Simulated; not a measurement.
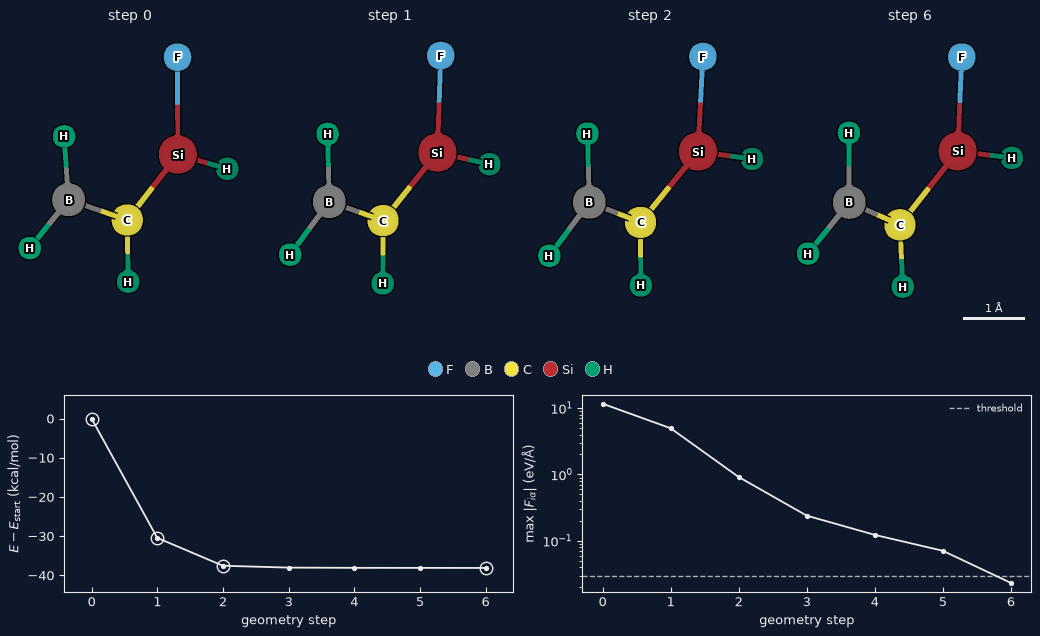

Frames of a relaxation of CH₄BFSi, marked on the history of the run. The picture is a ball-and-stick view, seen from a free direction.



Method: RKS PBE-D4/def2-SVP.

Input file:
```yaml
crystal:
  periodic: [false, false, false]
  atoms:
    - {symbol: F, position_ang: [-1.116333, 1.847502, 0.859921]}
    - {symbol: B, position_ang: [0.057239, -1.222261, 0.689357]}
    - {symbol: C, position_ang: [0.333278, -0.085416, -0.559211]}
    - {symbol: Si, position_ang: [-0.203585, 1.334304, -0.491974]}
    - {symbol: H, position_ang: [0.001999, 2.307380, -1.505511]}
    - {symbol: H, position_ang: [0.911506, -0.396117, -1.424482]}
    - {symbol: H, position_ang: [-0.543264, -0.980026, 1.639734]}
    - {symbol: H, position_ang: [0.451224, -2.302380, 0.664470]}
basis:
  gaussian: {orbitals: def2-SVP}
hamiltonian: {xc: pbe, dispersion: d4}
relax: {f_tol: 0.03, max_steps: 250}
```

Command:
```bash
dft run in.yaml --threads 2 --pin off --events-out ev --progress --plain --max-ram 4352MiB
```

> Describe the path.

The largest move after the best rigid fit is that of H5, 0.20 Å. Largest moves by element: H 0.20 Å, C 0.19 Å, F 0.11 Å, Si 0.06 Å, B 0.05 Å. Near-neighbour distances that change, for instance: C3–Si4 1.519 → 1.726 Å, B2–C3 1.711 → 1.519 Å, F1–Si4 1.710 → 1.625 Å, Si4–H5 1.420 → 1.495 Å. Bond angles that change, for instance: F1–Si4–H5 115.8° → 106.5°, C3–Si4–H5 123.9° → 129.9°, B2–C3–H6 118.5° → 124.1°. Over 6 geometry steps the energy falls by 38.1 kcal/mol. The largest force component goes from 12 to 0.023 eV/Å. From step 0 to 1: H6 moves most (0.14 Å), energy −30.4 kcal/mol. From step 1 to 2: H5 moves most (0.10 Å), energy −7.11 kcal/mol. From step 2 to 6: H atoms move most (0.06 Å), energy −0.56 kcal/mol.

```csv
step,"E − E(0), kcal/mol","largest force component, eV/Å"
0,0.00,11.6496
1,-30.42,4.9724
2,-37.53,0.9162
3,-38.01,0.2399
4,-38.07,0.1230
5,-38.08,0.0708
6,-38.09,0.0233
```

Timing: the run behind this (8 atoms in its input) needed 11 s on 2 threads of Arm Neoverse V2. The host was shared with other jobs. The program was a development build.
